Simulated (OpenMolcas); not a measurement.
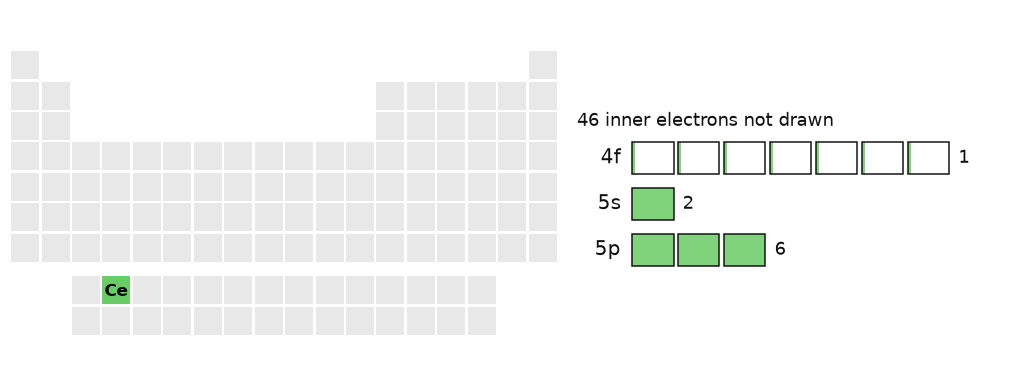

*Left, the place of cerium in the periodic table; right, the outer shells of the leading configuration of the lowest level: a box for each of the 2l + 1 orbitals, shaded by the share of the shell that is filled, with the electron count at the right.*

## Ce³⁺ complex: multiconfigurational calculation

System: Ce³⁺ with 6 ligands (F; octahedron, 2.17 Å), embedded in Cs2NaYF6 by model potentials and point charges, whose field is part of the energies.
Method: state-averaged CASSCF, active space 1 electron in the shell 4f, basis ANO-RCC-VDZP on the metal and ANO-RCC-VDZP on the ligands, DKH2 scalar Hamiltonian, spin-orbit coupling by RASSI with atomic mean-field integrals (OpenMolcas).

**Log (extracts)**
```
--- SEWARD ---
Basis set label: CE.ANO-RCC...7S6P4D2F1G.

      Electronic valence basis set:
      ------------------
      Associated Effective Charge  58.000000 au
      Associated Actual Charge     58.000000 au
      Nuclear Model: Point charge

      Shell  nPrim  nBasis  Cartesian Spherical Contaminant
         s      25       7        X
         p      22       6        X
         d      15       4                 X
         f      11       2                 X
         g       4       1                 X
                  Relativistic Douglas-Kroll-Hess integrals:
                    - DKH order of Hamiltonian: 2
                    - DKH order of Properties : 0
                  Atomic mean-field integrals
--- RASSCF ---
Wave function specifications:
      -----------------------------

      Number of closed shell electrons         114
      Number of electrons in active shells       1
      Max number of holes in RAS1 space          0
      Max nr of electrons in RAS3 space          0
      Number of inactive orbitals               57
      Number of active orbitals                  7
      Number of secondary orbitals             112
      Spin quantum number                      0.5
      State symmetry                             2
Orbital specifications:
      -----------------------

      Symmetry species                           1   2
                                                ag  au
      Frozen orbitals                            0   0
      Inactive orbitals                         30  27
      Active orbitals                            0   7
      RAS1 orbitals                              0   0
      RAS2 orbitals                              0   7
      RAS3 orbitals                              0   0
      Secondary orbitals                        60  52
      Deleted orbitals                           0   0
      Number of basis functions                 90  86
      Number of CSFs                             7
      Number of root(s) required                 7
      Iter CI   SX   CI       RASSCF       Energy    max ROT     max BLB   max BLB  Level Ln srch  Step   QN
          iter iter root      energy       change     param      element    value   shift minimum  type update
 Nr of preliminary CI iterations:   1
      Total energies have been shifted. Add                -9000.00 au
        1   1   10    0  -451.12930264    0.00E+00  -6.56E-02   25  67 2 -3.16E-01*  0.63   0.00    SX    NO
        2   1   10    0  -451.88970477   -7.60E-01* -3.49E-02   30  33 1  1.28E-01*  0.76   0.00    SX    NO
        3   1    9    0  -451.94906329   -5.94E-02*  1.59E-02   30  33 1  5.97E-02*  0.80   0.00    SX    NO
        4   1    9    0  -451.96167406   -1.26E-02*  8.37E-03   30  33 1  3.15E-02*  0.82   0.00    SX    NO
        5   1    8    0  -451.96509584   -3.42E-03* -9.09E-03   30  33 1  1.64E-02*  0.82   2.15    LS   YES
        6   1    8    0  -451.96646916   -1.37E-03*  1.14E-03   11  43 2 -4.08E-03*  0.83   1.06    QN   YES
        7   1    7    0  -451.96657160   -1.02E-04*  7.35E-04   12  31 2  2.36E-03*  0.83   1.65    LS   YES
        8   1    8    0  -451.96659045   -1.89E-05*  5.53E-04   12  31 2  1.38E-03*  0.83   1.01    QN   YES
        9   1    7    0  -451.96660140   -1.09E-05* -3.80E-04   12  31 2  7.94E-04*  0.83   1.41    QN   YES
       10   1    6    0  -451.96660415   -2.74E-06*  1.66E-04   12  31 2  2.78E-04*  0.83   1.29    QN   YES
       11   1    6    0  -451.96660456   -4.19E-07*  4.89E-05   11  43 2  8.07E-05   0.83   1.25    QN   YES
       12   1    5    0  -451.96660461   -4.79E-08*  2.10E-05   11  43 2  1.88E-05   0.83   1.20    QN   YES
       13   1    4    0  -451.96660462   -3.65E-09  -4.93E-06   15  42 2  7.06E-06   0.83   2.50    QN   YES
      Convergence after 13 iterations
       14   1    4    0  -451.96660462   -4.47E-10  -4.93E-06   27  44 2  2.76E-06   0.83   2.50    QN   YES
      Natural orbitals and occupation numbers for root  1
      sym 2:   1.000000   0.000000   0.000000   0.000000  -0.000000   0.000000   0.000000
      Natural orbitals and occupation numbers for root  2
      sym 2:   0.000000   0.000000   0.000000  -0.000000  -0.000000   1.000000  -0.000000
      Natural orbitals and occupation numbers for root  3
      sym 2:   0.000000   0.000000   1.000000  -0.000000  -0.000000  -0.000000   0.000000
::    RASSCF root number  1 Total energy:  -9451.97467281
::    RASSCF root number  2 Total energy:  -9451.96986235
::    RASSCF root number  3 Total energy:  -9451.96986235
::    RASSCF root number  4 Total energy:  -9451.96986235
::    RASSCF root number  5 Total energy:  -9451.96065749
::    RASSCF root number  6 Total energy:  -9451.96065749
::    RASSCF root number  7 Total energy:  -9451.96065749
--- RASSI ---
SPIN-FREE ENERGIES:
  (Shifted by EMIN (a.u.) =      -9451.9746728115)

 SF State       Relative EMIN(au)   Rel lowest level(eV)    D:o, cm**(-1)

     1             0.0000000000        0.0000000000              0.0000
     2             0.0048104636        0.1308993829           1055.7747
     3             0.0048104636        0.1308993829           1055.7747
     4             0.0048104636        0.1308993829           1055.7747
     5             0.0140153264        0.3813764600           3076.0086
     6             0.0140153264        0.3813764600           3076.0086
     7             0.0140153264        0.3813764600           3076.0086
     Dipole printing threshold changed to   1.00000000E+00
Eigenvalues of complex Hamiltonian:
   -----------------------------------
  (Shifted by EMIN (a.u.) =      -9451.9746728115)

 SO State       Relative EMIN(au)   Rel lowest level(eV)    D:o, cm**(-1)

     1            -0.0038519408        0.0000000000              0.0000
     2            -0.0038519408        0.0000000000              0.0000
     3             0.0026822907        0.1778054964           1434.0980
     4             0.0026822907        0.1778054964           1434.0980
     5             0.0026822907        0.1778054959           1434.0980
     6             0.0026822907        0.1778054959           1434.0980
     7             0.0071448510        0.2992379479           2413.5168
     8             0.0071448510        0.2992379479           2413.5168
     9             0.0147208933        0.5053925627           4076.2659
    10             0.0147208933        0.5053925621           4076.2659
    11             0.0147208933        0.5053925627           4076.2659
    12             0.0147208933        0.5053925621           4076.2659
    13             0.0183780917        0.6049100013           4878.9282
    14             0.0183780917        0.6049100013           4878.9282
Weights of the five most important spin-orbit-free states for each spin-orbit state.

 SO State  Total energy (au)           Spin-free states, spin, and weights
 -------------------------------------------------------------------------------------------------------
    1        -0.003852       1 0.5  0.6497    4 0.5  0.1168    3 0.5  0.1168    2 0.5  0.1168    5 0.5  0.0000
    2        -0.003852       1 0.5  0.6497    4 0.5  0.1168    3 0.5  0.1168    2 0.5  0.1168    5 0.5  0.0000
    3         0.002682       4 0.5  0.3454    2 0.5  0.3087    6 0.5  0.1590    3 0.5  0.1060    5 0.5  0.0480
    4         0.002682       4 0.5  0.3454    2 0.5  0.3087    6 0.5  0.1590    3 0.5  0.1060    5 0.5  0.0480
    5         0.002682       3 0.5  0.4008    2 0.5  0.1980    4 0.5  0.1614    7 0.5  0.1271    5 0.5  0.1119
    6         0.002682       3 0.5  0.4008    2 0.5  0.1981    4 0.5  0.1614    7 0.5  0.1271    5 0.5  0.1119
    7         0.007145       1 0.5  0.3503    2 0.5  0.2166    3 0.5  0.2166    4 0.5  0.2166    5 0.5  0.0000
    8         0.007145       1 0.5  0.3503    2 0.5  0.2166    3 0.5  0.2166    4 0.5  0.2166    5 0.5  0.0000
    9         0.014721       7 0.5  0.3830    5 0.5  0.3762    3 0.5  0.1286    2 0.5  0.0669    4 0.5  0.0443
   10         0.014721       6 0.5  0.5057    5 0.5  0.1281    7 0.5  0.1264    4 0.5  0.1163    2 0.5  0.0922
   11         0.014721       7 0.5  0.3804    5 0.5  0.3787    3 0.5  0.1286    2 0.5  0.0677    4 0.5  0.0435
   12         0.014721       6 0.5  0.5057    5 0.5  0.1307    7 0.5  0.1238    4 0.5  0.1155    2 0.5  0.0929
```

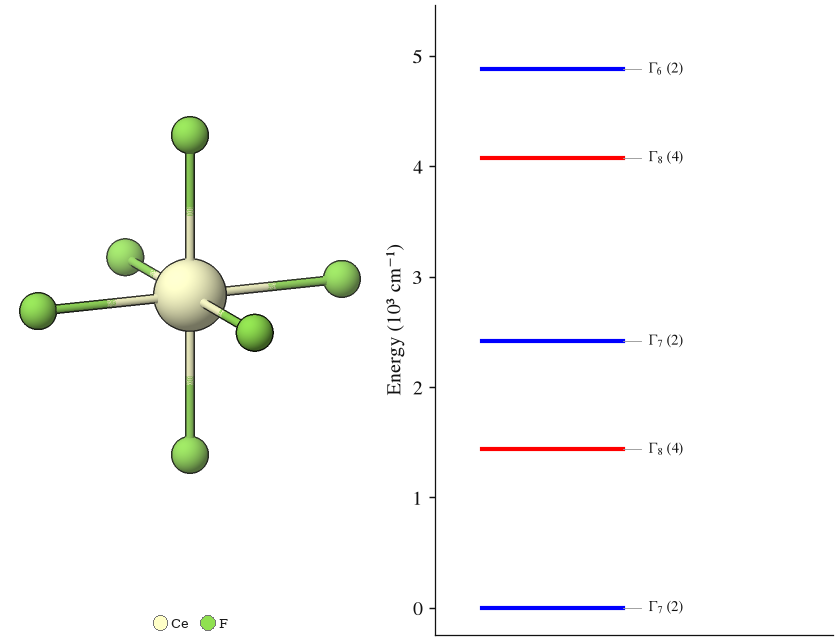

*Ce³⁺ (4f) as a dopant in Cs₂NaYF₆, a cluster with its 6 nearest F⁻ at 2.170 Å (octahedron) embedded in model potentials and point charges; the geometry was set, not optimised, and its levels. Labels give the representation in O, Td, D4 or D3 as the site allows (double group for half-integer spin) where it could be assigned and, in brackets, the degeneracy; spin-free states, where drawn, share the zero of the spin-orbit levels.*

The ground level is Γ₇, a Kramers doublet, 100 % from states of spin multiplicity 2, effective J = 2.58, with |mJ| = 3/2 the largest share (80 %). Its principal g values are 0.89, 0.89 and 0.89, isotropic. The next level lies at 1,430 cm⁻¹ (Γ₈). The lowest J multiplet spreads over 1,430 cm⁻¹. The active orbitals hold 98 to 100 % metal character (Löwdin), and the Mulliken charge of the metal is +2.27.

**Input file**
```
&GATEWAY
Basis set
Ce.ANO-RCC-VDZP.
Ce1 0.0 0.0 0.0 Angstrom
End of basis
Basis set
F.ANO-RCC-VDZP.
L1 2.170000 0.000000 0.000000 Angstrom
L2 0.000000 2.170000 0.000000 Angstrom
L3 0.000000 0.000000 2.170000 Angstrom
End of basis
Basis set
Na.EMB-AIMP.Ruiperez.7s4p.1s1p.ECP.Cs2NaYF6.
PseudoCharge
* 3 symmetry-unique lattice sites within 7.6 angstrom
End of basis
Basis set
Cs.EMB-AIMP.Ruiperez.0s.0s.ECP.Cs2NaYF6.
PseudoCharge
* 16 symmetry-unique lattice sites within 7.6 angstrom
End of basis
Basis set
F.EMB-AIMP.Ruiperez.0s.0s.ECP.Cs2NaYF6.
PseudoCharge
* 27 symmetry-unique lattice sites within 7.6 angstrom
End of basis
Basis set
Y.EMB-AIMP.Ruiperez.0s.0s.ECP.Cs2NaYF6.
PseudoCharge
* 6 symmetry-unique lattice sites within 7.6 angstrom
End of basis
Symmetry
XYZ
AngMom=0.0 0.0 0.0
AMFI
RICD
XField
1537 Angstrom 0
* Evjen-weighted lattice charges
&SEWARD
&RASSCF
FileOrb=start.orb
Symmetry=2
Spin=2
nActEl=1 0 0
Inactive=30 27
Ras2=0 7
CIRoot=7 7 1
SDav=7
CIMx=300
Iter=150 100
PrWF=0.3
OrbListing=Nothing
MaxOrb=0
LevShft=1.0
>>> COPY $Project.JobIph JOB001
&RASSI
NrOfJobIphs=1 7
1 2 3 4 5 6 7
IphNames
JOB001
EJob
SpinOrbit
DIPRint=1.0
SOCoupling=1000.0
Subsets=2
Property=9
'ANGMOM' 1 'ANGMOM' 2 'ANGMOM' 3 'MLTPL  1' 1 'MLTPL  1' 2 'MLTPL  1' 3
'AMFI' 1 'AMFI' 2 'AMFI' 3
SOProperty=3
'ANGMOM' 1 'ANGMOM' 2 'ANGMOM' 3
```

The file start.orb holds starting orbitals from an earlier step. A driver script formed the levels outside the program, from RASSI's spin-orbit matrix and the active-space energies, averaged over the components of each term or state.

Run as:
```bash
OMP_NUM_THREADS=1 MOLCAS_MEM=2457 MOLCAS_PROJECT=a pymolcas a.inp > a.log  # once for each step of the input, in one work folder
```

**Results in brief**

- outcome: converged
- energy of the lowest spin-free term: −9451.97467 hartree
- energy of the lowest spin-orbit level: −9451.97852 hartree
- largest spread among components of a term: 0.0 cm⁻¹
- hardware: 1 thread of Arm Neoverse V1, 24 GiB of memory available, shared host
- wall time: 20 s
- peak memory: 0.6 GiB

**Notes**

Limits: the geometry is set by hand, with no relaxation.
